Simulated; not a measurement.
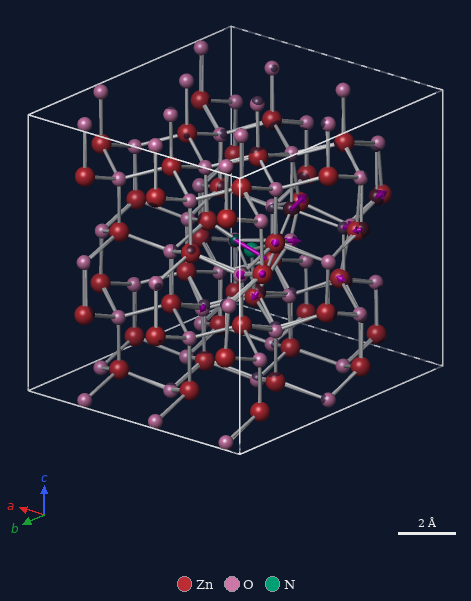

A relaxation of a defect cell of composition Zn$_{48}$O$_{48}$N (cell charge −1). The starting structure is drawn faded, the final one solid; purple arrows show the displacements, magnified 2 times.

The picture is a ball-and-stick view of the cell of the calculation (origin shifted), seen from a free direction.

Computed with DFT, PBEsol, PAW, plane waves. Settings: plane-wave cutoff 420 eV; k-point mesh 1 × 1 × 1; mesh shifted by (0.25, 0.25, 0.25); no spin polarisation; atoms relaxed in a fixed cell; force threshold 0.03 eV/Å; at most 80 steps.

### Atoms of which element are displaced furthest, and by how much?

Nitrogen: up to 0.72 Å, against 0.48 Å for zinc.

### What happened in the run?

Over 8 geometry steps the energy falls by 11.540 eV per cell of the calculation. Largest force component: 39 eV/Å at the start, 0.0058 eV/Å at the end. The largest move is that of the N atom, 0.72 Å roughly along [−3 0 −1]. Largest moves by element: N 0.72 Å, Zn 0.48 Å, O 0.42 Å. The lattice vectors keep their values. Near-neighbour distances that change, for instance: N–Zn 1.265 → 1.902 Å, N–Zn 2.346 → 1.932 Å, O–Zn 1.546 → 1.864 Å, O–Zn 2.082 → 2.392 Å. Bond angles that change, for instance: Zn–N–Zn 93.1° → 123.4°, Zn–N–O 57.4° → 83.2°, Zn–N–Zn 139.2° → 113.6°.

Limits of the set-up: the cell is charged, on a uniform background, and energies carry no finite-size correction.

The PBEsol relaxation behind this (97 atoms in its input) took 8.4 s of wall time on one NVIDIA GB200 GPU, with 8 threads of Arm Neoverse V2. Command: `dft run in.yaml --threads 8 --pin off --max-ram 118750MiB --runs-dir r --events-out ev --progress --plain --backend cuda --devices 0, --max-vram 170GiB`. The host was shared, and the program was a development build.
